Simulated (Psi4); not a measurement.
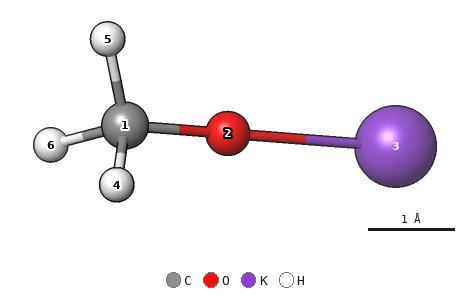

The input geometry (ball-and-stick view, seen at a tilt; atoms are numbered from 1 in the order of the input). Sticks mark near contacts. Bond lengths as drawn: C–H 1.11 Å, C–O 1.36 Å and K–O 2.23 Å.

# Single-point calculation, with input and output: CH3KO

The run: single-point calculation of CH3KO, SMILES C[O][K]. Method and program: PBE/6-31G*, RKS (Psi4 1.11).

The geometry comes from this level: PBE0-D4/def2-TZVP.

### Input (calc.in)
```
memory 1.6 GB

molecule m {
  0 1
  C     -0.197800     0.538700    -0.152900
  O      0.264100    -0.701400     0.175000
  K      1.019500    -2.726600     0.709800
  H     -1.210700     0.754900     0.249300
  H      0.445400     1.364100     0.220600
  H     -0.278400     0.706200    -1.248300
  symmetry c1
}

set globals {
  basis 6-31G*
  scf_type df
  soscf true
}

energy_value = energy('pbe')
```

Hardware: 1 thread of Intel Xeon (Granite Rapids), 12 GiB of memory available, shared host.

Run as:
```bash
psi4 -n 1 calc.in calc.out
```

### The program's output
```
Psi4 1.11 release

   => Loading Basis Set <=

    Name: 6-31G*
    Role: ORBITAL
    Keyword: BASIS

         ---------------------------------------------------------
                                   SCF
                              RKS Reference
                        1 Threads,   1525 MiB Core
         ---------------------------------------------------------

  ==> Geometry <==

    Molecular point group: c1
    Full point group: C1

    Geometry (in Angstrom), charge = 0, multiplicity = 1:

       Center              X                  Y                   Z               Mass
    ------------   -----------------  -----------------  -----------------  -----------------
         C           -0.776837938653     2.084031932124    -0.550662562538    12.000000000000
         O           -0.314937938653     0.843931932124    -0.222762562538    15.994914619570
         K            0.440462061347    -1.181268067876     0.312037437462    38.963706486400
         H           -1.789737938653     2.300231932124    -0.148462562538     1.007825032230
         H           -0.133637938653     2.909431932124    -0.177162562538     1.007825032230
         H           -0.857437938653     2.251531932124    -1.646062562538     1.007825032230

  Running in c1 symmetry.

  Rotational constants: A =      5.37068  B =      0.10114  C =      0.10114 [cm^-1]
  Rotational constants: A = 161008.85571  B =   3032.24218  C =   3032.23919 [MHz]
  Nuclear repulsion =   94.405466818213469

  Charge       = 0
  Multiplicity = 1
  Electrons    = 36
  Nalpha       = 18
  Nbeta        = 18

  ==> Algorithm <==

  SCF Algorithm Type is DF.
  DIIS enabled.
  MOM disabled.
  Fractional occupation disabled.
  Guess Type is SAD.
  Energy threshold   = 1.00e-06
  Density threshold  = 1.00e-06
  Integral threshold = 1.00e-12

  ==> Primary Basis <==

  Basis Set: 6-31G*
    Blend: 6-31G*
    Number of shells: 28
    Number of basis functions: 59
    Number of Cartesian functions: 59
    Spherical Harmonics?: false
    Max angular momentum: 2

  ==> DFT Potential <==

   => LibXC <=

    Version 7.1.2

   => Composite Functional: PBE <=

    PBE GGA Exchange-Correlation Functional

    Deriv               =              1
    GGA                 =           TRUE
    Meta                =          FALSE

    Exchange Hybrid     =          FALSE
    MP2 Hybrid          =          FALSE

   => Exchange Functionals <=

    1.0000     XC_GGA_X_PBE

   => Correlation Functionals <=

    1.0000     XC_GGA_C_PBE

   => LibXC Density Thresholds  <==

    XC_GGA_C_PBE:  1.00E-12
    XC_GGA_X_PBE:  1.00E-15

   => Molecular Quadrature <=

    Radial Scheme          =       TREUTLER
    Pruning Scheme         =           NONE
    Nuclear Scheme         =       TREUTLER

    Blocking Scheme        =         OCTREE
    BS radius alpha        =              1
    Pruning alpha          =              1
    Radial Points          =             75
    Spherical Points       =            302
    Total Points           =         130299
    Total Blocks           =           1036
    Max Points             =            256
    Max Functions          =             58
    Weights Tolerance      =       1.00E-15

   => Loading Basis Set <=

    Name: (6-31G* AUX)
    Role: JKFIT
    Keyword: DF_BASIS_SCF

  ==> Integral Setup <==

  DFHelper Memory: AOs need 0.014 GiB; user supplied 0.926 GiB.
  SCF_SUBTYPE=INCORE selected. In-core MEM_DF algorithm will be used.
  Using in-core AOs.

  ==> MemDFJK: Density-Fitted J/K Matrices <==

    J tasked:                   Yes
    K tasked:                    No
    wK tasked:                   No
    Memory [MiB]:               948
    Algorithm:                 Core
    Schwarz Cutoff:           1E-12
    Mask sparsity (%):       1.8386
    Fitting Condition:        1E-10

   => Auxiliary Basis Set <=

  Basis Set: (6-31G* AUX)
    Blend: CC-PVDZ-JKFIT + DEF2-UNIVERSAL-JKFIT
    Number of shells: 119
    Number of basis functions: 440
    Number of Cartesian functions: 440
    Spherical Harmonics?: false
    Max angular momentum: 4

  Cached 100.0% of DFT collocation blocks in 0.192 [GiB].

  Minimum eigenvalue in the overlap matrix is 9.6141638543E-03.
  Reciprocal condition number of the overlap matrix is 1.5372861891E-03.
    Using symmetric orthogonalization.

  ==> Pre-Iterations <==

  SCF Guess: Superposition of Atomic Densities via on-the-fly atomic UHF (no occupation information).

   -------------------------
    Irrep   Nso     Nmo
   -------------------------
     A         59      59
   -------------------------
    Total      59      59
   -------------------------

  ==> Iterations <==

                           Total Energy        Delta E     RMS |[F,P]|

   @DF-RKS iter SAD:  -714.10412637807883   -7.14104e+02   0.00000e+00
   @DF-RKS iter   1:  -714.23786268708625   -1.33736e-01   1.58026e-02 ADIIS/DIIS
   @DF-RKS iter   2:  -704.60041619987487    9.63745e+00   4.02412e-02 ADIIS/DIIS
   @DF-RKS iter   3:  -714.58816682662336   -9.98775e+00   6.01065e-03 ADIIS/DIIS
   @DF-RKS iter   4:  -714.57485302449970    1.33138e-02   7.48984e-03 SOKS, nmicro=5
   @DF-RKS iter   5:  -714.65196930713660   -7.71163e-02   2.81226e-04 SOKS, nmicro=5
   @DF-RKS iter   6:  -714.65224322474444   -2.73918e-04   7.66109e-06 SOKS, nmicro=5
   @DF-RKS iter   7:  -714.65224334853701   -1.23793e-07   1.52029e-07 SOKS, nmicro=conv
  Energy and wave function converged.

  ==> Post-Iterations <==

   Electrons on quadrature grid:
      Ntotal   =   35.9999638752 ; deviation = -3.612e-05

    Orbital Energies [Eh]
    ---------------------

    Doubly Occupied:

       1A   -128.776125     2A    -18.615335     3A    -12.864478
       4A    -10.272044     5A    -10.272044     6A    -10.271168
       7A     -9.845281     8A     -1.270318     9A     -0.763748
      10A     -0.676936    11A     -0.676936    12A     -0.666282
      13A     -0.487589    14A     -0.287980    15A     -0.287972
      16A     -0.250140    17A     -0.090970    18A     -0.090968

    Virtual:

      19A     -0.062090    20A     -0.005035    21A     -0.005033
      22A      0.013234    23A      0.035820    24A      0.064435
      25A      0.064439    26A      0.082064    27A      0.198075
      28A      0.216631    29A      0.216641    30A      0.237917
      31A      0.237918    32A      0.248082    33A      0.274192
      34A      0.274199    35A      0.338332    36A      0.367077
      37A      0.626387    38A      0.626400    39A      0.632576
      40A      0.872227    41A      0.872232    42A      0.949097
      43A      1.045061    44A      1.106533    45A      1.106535
      46A      1.180985    47A      1.539180    48A      1.558391
      49A      1.558401    50A      1.832944    51A      1.832996
      52A      2.155953    53A      2.170545    54A      2.170571
      55A      2.475582    56A      2.475612    57A      2.840048
      58A      3.728018    59A      4.227970

    Final Occupation by Irrep:
              A
    DOCC [    18 ]
    NA   [    18 ]
    NB   [    18 ]

  @DF-RKS Final Energy:  -714.65224334853701

   => Energetics <=

    Nuclear Repulsion Energy =             94.4054668182134691
    One-Electron Energy =               -1170.9362282656347816
    Two-Electron Energy =                 410.2056929150351152
    DFT Exchange-Correlation Energy =     -48.3271748161507446
    Empirical Dispersion Energy =           0.0000000000000000
    VV10 Nonlocal Energy =                  0.0000000000000000
    Total Energy =                       -714.6522433485370129

Computation Completed

Properties will be evaluated at   0.000000,   0.000000,   0.000000 [a0]

Properties computed using the SCF density matrix

 Multipole Moments:

 ------------------------------------------------------------------------------------
     Multipole            Electronic (a.u.)      Nuclear  (a.u.)        Total (a.u.)
 ------------------------------------------------------------------------------------

 L = 1.  Multiply by 2.5417464519 to convert [e a0] to [Debye]
 Dipole X            :          4.0686134           -3.0095132            1.0591003
 Dipole Y            :        -10.9142767            8.0743265           -2.8399503
 Dipole Z            :          2.8837021           -2.1335995            0.7501026
 Magnitude           :                                                    3.1224453

 ------------------------------------------------------------------------------------

	total time  =          6 seconds =       0.10 minutes

    Psi4 run time: 0:00:05.66
```

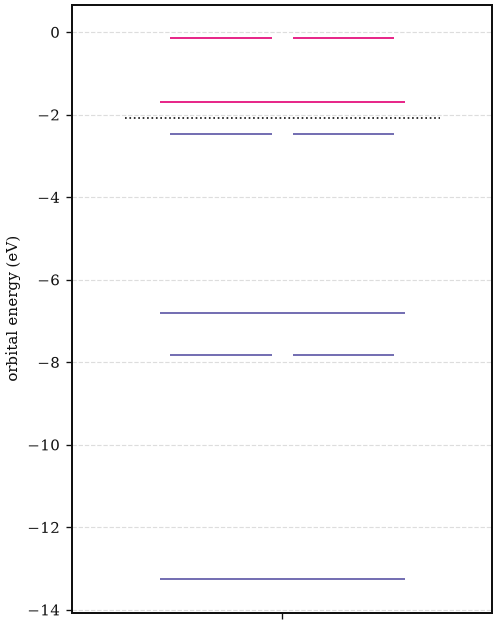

Orbital energies near the frontier; the dotted line parts filled from empty levels, and levels within 0.02 eV of each other stand side by side. Highest filled −2.48 eV, lowest empty −1.69 eV, 0.79 eV apart.

### Key numbers

| quantity | value |
| --- | --- |
| outcome | converged |
| total energy | −714.652243 hartree |
| basis functions | 59 |
| HOMO | −2.48 eV |
| LUMO | −1.69 eV |
| dipole moment | 7.94 D |
| wall time | 6.6 s |
| peak memory | 0.43 GiB |
